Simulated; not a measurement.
ClGeH₅N₂

The calculation's input:

```
crystal:
  periodic: [false, false, false]
  atoms:
    - {symbol: Cl, position_ang: [1.141590, -2.493878, -0.430521]}
    - {symbol: Ge, position_ang: [-0.927953, -2.107852, -1.226101]}
    - {symbol: N, position_ang: [-1.399909, -0.642648, -2.003232]}
    - {symbol: N, position_ang: [-1.618659, -1.417100, 0.594822]}
    - {symbol: H, position_ang: [-1.205127, -0.598706, -3.006608]}
    - {symbol: H, position_ang: [-1.531774, -3.535938, -1.228208]}
    - {symbol: H, position_ang: [-2.426469, -1.887396, 1.008353]}
    - {symbol: H, position_ang: [-1.876067, -0.466164, 0.296818]}
    - {symbol: H, position_ang: [-0.855363, -1.378490, 1.275347]}
basis:
  gaussian:
    orbitals: def2-TZVPD
hamiltonian:
  xc: {name: PBE0}
output:
  forces: true
  orbitals: {seedname: orbitals}
```

Launched as:

```sh
dft run input.yaml --threads 2 --pin off --max-ram 4350MiB --events-out events.jsonl --progress --plain --runs-dir runs
```

Geometry: B3LYP-D3(BJ)/def2-SVP.

All numbers below come from isolated molecule in a Gaussian basis; Kohn-Sham density functional theory, functional PBE0.

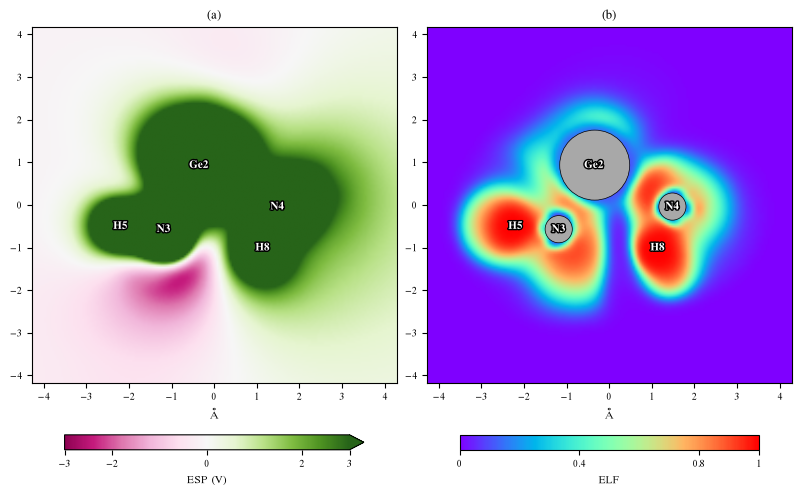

Figure 1. (a) electrostatic potential; (b) electron localisation function on the plane of atoms Ge2, N3 and H5. Grey discs cover the atomic cores in the ELF map.

### What does the map show?

The section cuts through Ge, N and H sites. Ge–N (1.72 Å): the ELF peaks at about 0.80 in the valence shell of N, 0.6 Å from its nucleus, and is about 0.40 at the midpoint. N–H (1.02 Å): the ELF climbs to about 1 towards the hydrogen, as it does in any bond to H; a covalent bond by its length. The ELF also peaks beside N3, away from the bonds: lone-pair regions. In this plane, outside the dense part of the molecule, the potential is most negative (−2.4 V) near N3.

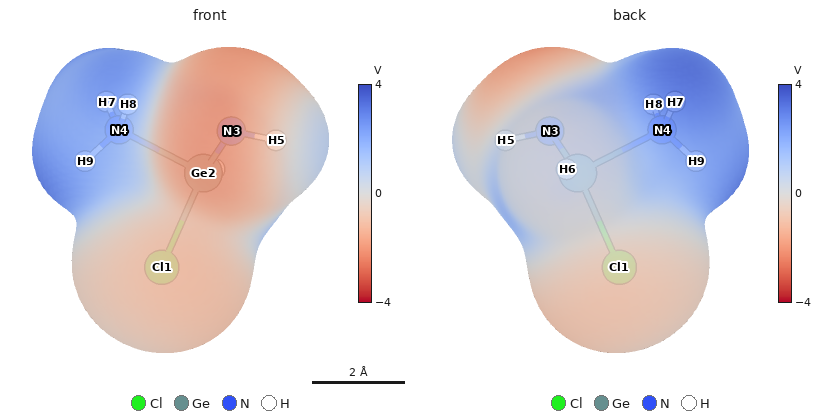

Figure 2. The electrostatic potential painted on the density surface at 0.002 e/bohr³, seen from the front and from behind; red is negative and blue positive.

### Where is the surface potential most negative and most positive?

The most negative region (about −2.0 V, or −46 kcal/mol for a unit charge) lies over N3, the most positive (about +3.2 V, or +74 kcal/mol for a unit charge) over H7. N3 is a likely acceptor of a hydrogen bond.

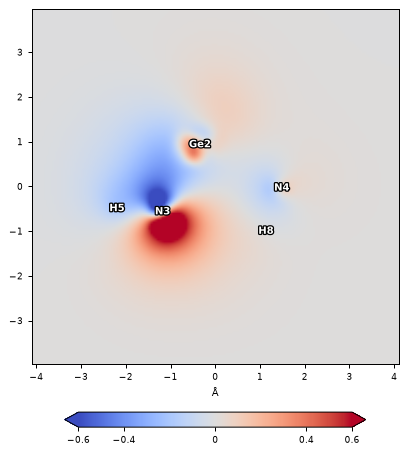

Figure 3. The HOMO−1 on the plane of atoms Ge2, N4 and H8 (values in Å⁻³ᐟ²; the overall sign is arbitrary).

### What is the character of this orbital?

By Hirshfeld shares it lies mainly on N3 (about 60 %), Ge2 (about 15 %) and Cl1 (about 10 %). Its energy is −7.24 eV.

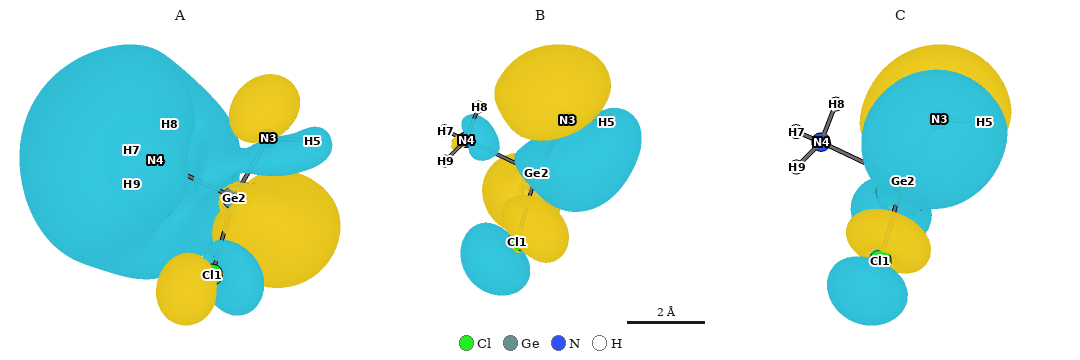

Figure 4. Three frontier orbitals at ±0.05 Å⁻³ᐟ² (yellow and cyan are the two phases), in no order.

### Which picture is the HOMO−1, the HOMO and the LUMO?

B is the HOMO−1 (−7.24 eV). It lies mainly on N3 (about 60 %), Ge2 (about 15 %) and Cl1 (about 10 %). C is the HOMO (−6.06 eV). It lies mainly on N3 (about 70 %), Ge2 (about 15 %) and Cl1 (about 5 %); largely a lone pair of N3. A is the LUMO (−0.67 eV). It lies mainly on Ge2 (about 25 %), H7 (about 25 %), H9 (about 10 %), N4 (about 10 %), H6 (about 5 %) and N3 (about 5 %).

### What is the HOMO–LUMO gap?

5.39 eV between the orbital energies.

The run behind this (9 atoms in its input) took 8.7 s of wall time on 2 threads of Arm Neoverse V1. The host was shared, so the time is rough. The program was a development build.
